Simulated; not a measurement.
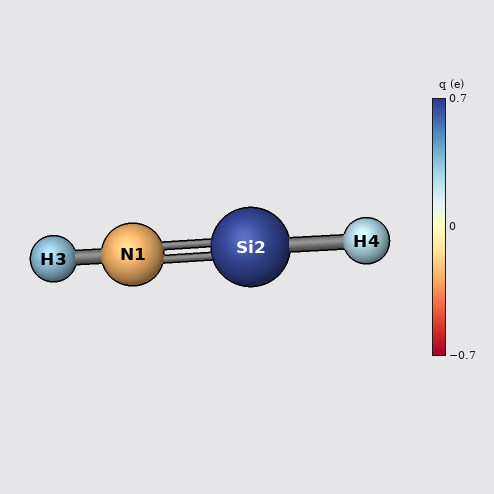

Atoms are coloured by their Mulliken charges. State: charge +1, singlet. The computed structure is the end point of a PBE0-D4/def2-TZVP optimisation. No frequency run is at hand to confirm it as a minimum. Properties computed with RKS PBE0-D4/def2-TZVP.

Give the Mulliken charges atom by atom.

| atom | value (e) |
| --- | --- |
| N1 | −0.24 |
| Si2 | 0.66 |
| H3 | 0.34 |
| H4 | 0.25 |

Mulliken values depend strongly on the basis set and can even reverse the polarity of a bond.

Time and hardware: the PBE0-D4/def2-TZVP relaxation behind this (4 atoms in its input) took 6 s of wall time on 2 threads of Arm Neoverse V1. The host was shared with other jobs. The program was a development build.
